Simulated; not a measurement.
TiH$_{2}$OCl$_{2}$F$_{2}$: several calculations on one system

### Relaxation

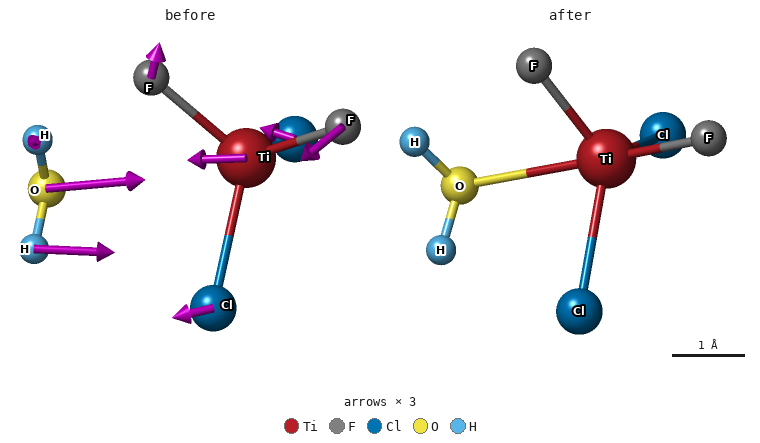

The structure of TiH2OCl2F2 before (left) and after (right) a relaxation, at one scale. The purple arrows give the displacements, magnified 3 times.

A ball-and-stick model, seen from a free direction.

The run was meant to prepare an end point of a later path (reaction) calculation, from a guessed geometry; whether the relaxed structure still is that end point isn't judged here.

All numbers below come from RKS PBE-D4/def2-SVP. (no spin polarisation; force threshold 0.03 eV/Å; at most 50 steps)

Describe what moved and what it gained.

The largest move after the best rigid fit is that of the O atom, 0.51 Å. By element the largest moves are O 0.51 Å, H 0.38 Å, Ti 0.29 Å, F 0.29 Å, Cl 0.20 Å. Among the contacts that change: O–Ti 3.105 → 2.314 Å, H–Ti 3.323 → 2.727 Å, H–Ti 2.974 → 2.740 Å, Cl–Ti 2.195 → 2.246 Å. New bonds form, among them: O–Ti (3.11 → 2.31 Å). Bond angles that change, for instance: F–Ti–Cl 105.5° → 97.8°, F–Ti–Cl 112.1° → 119.5°, F–Ti–F 104.7° → 98.1°. Over 6 geometry steps the energy falls by 8.04 kcal/mol. Largest force component: 1.1 eV/Å at the start, 0.025 eV/Å at the end. Cost: 16 s on 4 threads of Arm Neoverse V1, with other jobs on the host, peak memory 0.19 GiB.

### Relaxation

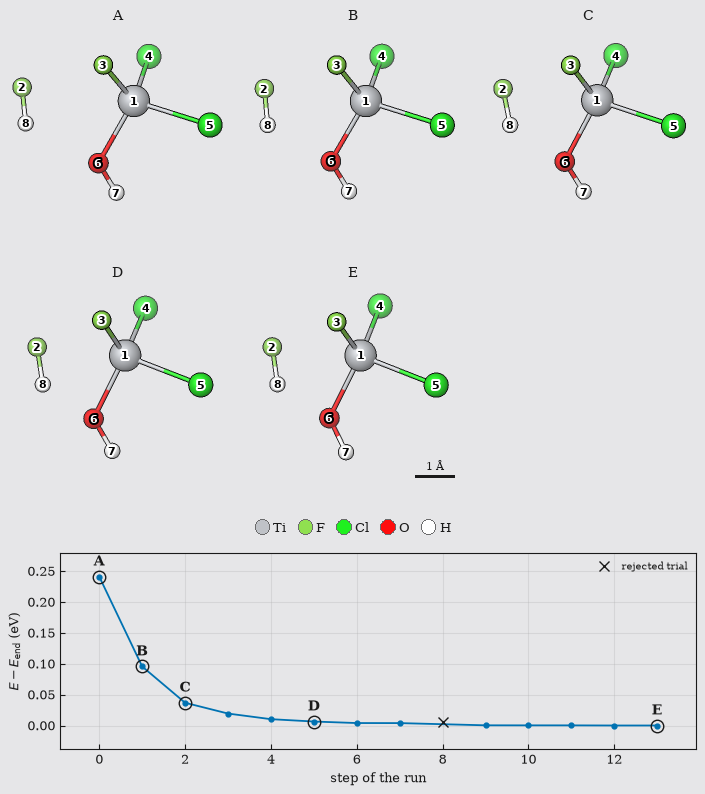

Frames of a relaxation of TiH$_{2}$OCl$_{2}$F$_{2}$, marked on the history of the run. The picture is a ball-and-stick view, seen from a free direction.

The run was meant to prepare an end point of a later path (reaction) calculation, from a guessed geometry; whether the relaxed structure still is that end point isn't judged here.

Level of theory: RKS PBE-D4/def2-SVP.

Input
```yaml
crystal:
  periodic: [false, false, false]
  atoms:
    - { symbol: Ti, position_ang: [-0.486731, -0.231809, -0.417159] }
    - { symbol: F, position_ang: [-0.110686, 0.907619, 2.357786] }
    - { symbol: F, position_ang: [1.096798, -0.716994, 0.103411] }
    - { symbol: Cl, position_ang: [-0.615577, 1.887779, -0.949941] }
    - { symbol: Cl, position_ang: [-0.963618, -1.346089, -2.239564] }
    - { symbol: O, position_ang: [-1.804692, -0.726142, 0.815363] }
    - { symbol: H, position_ang: [-2.734552, -0.833315, 0.537566] }
    - { symbol: H, position_ang: [-0.904043, 0.429252, 2.459738] }
basis:
  gaussian: { orbitals: def2-SVP }
hamiltonian:
  xc: pbe
  dispersion: d4
relax:
  f_tol: 0.03
  max_steps: 50
output:
  orbitals: {}
```

Run as
```bash
dft run input.yaml --threads 4 --pin off --max-ram 5120MiB --backend cpu --events-out ev --progress --plain --runs-dir out
```

### Describe the path.

The energy falls by 0.241 eV in 12 accepted moves (13 points after the start). Largest force component: 1.2 eV/Å at the start, 0.022 eV/Å at the end. The line search rejected the trial step at point 8 of the run, counted from 0. H8 moves most after the best rigid fit: 0.45 Å. By element the largest moves are H 0.45 Å, F 0.40 Å, Cl 0.29 Å, Ti 0.24 Å, O 0.18 Å. Near-neighbour distances that change, for instance: Ti1–F2 3.023 → 2.389 Å, Ti1–H8 2.981 → 2.386 Å, F2–H8 0.932 → 0.967 Å, Ti1–O6 1.871 → 1.840 Å. Bond angles that change, for instance: Cl5–Ti1–O6 105.1° → 98.5°, Ti1–O6–H7 120.8° → 126.9°, F3–Ti1–O6 111.8° → 116.5°. Among other motions, groups turn about Ti1–O6 by about 30°. From step 0 to 1: F and H atoms move most (0.19 Å), energy −0.146 eV. From step 1 to 2: H8 moves most (0.20 Å), energy −0.059 eV. From step 2 to 5: Cl and H atoms move most (0.12 Å), energy −0.030 eV. From step 5 to 13: H7 moves most (0.14 Å), energy −0.006 eV.

Limits of the set-up: the start holds two separate molecules, 2.2 Å apart at their closest, whose relative position is a soft coordinate.

### Path

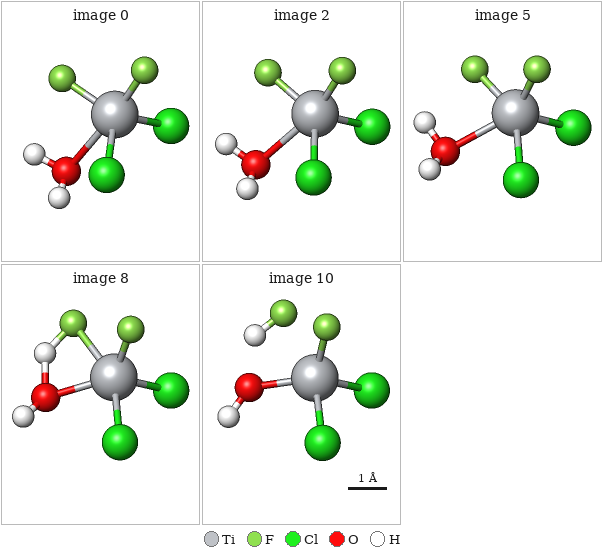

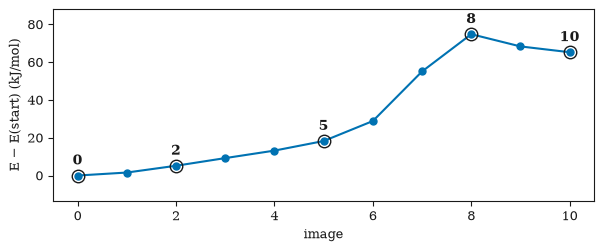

NEB run on TiH2OCl2F2. Images are numbered from 0 (start) to 10 (end). A ball-and-stick model, seen from a free direction.

These are results of RKS PBE-D4/def2-SVP, not measurements. Set-up: 9 movable images; climbing image; force threshold 0.05 eV/Å; iteration limit 60; starting path through a guess of the saddle point.

Question: What happens along the path, and what is the barrier?

Answer: The energy climbs by 74.8 kJ/mol to image 8 and then falls by 9.5 kJ/mol, so the end point sits at +65.3 kJ/mol. Breaking: H–O (0.98 → 1.64 Å), F–Ti (1.76 → 2.39 Å). Forming: F–H (2.33 → 0.97 Å). The band converged in 16 iterations, with a climbing image at the top.

Cost: 4.6 min on 4 threads of Arm Neoverse V1 (shared host), peak memory 0.2 GiB.
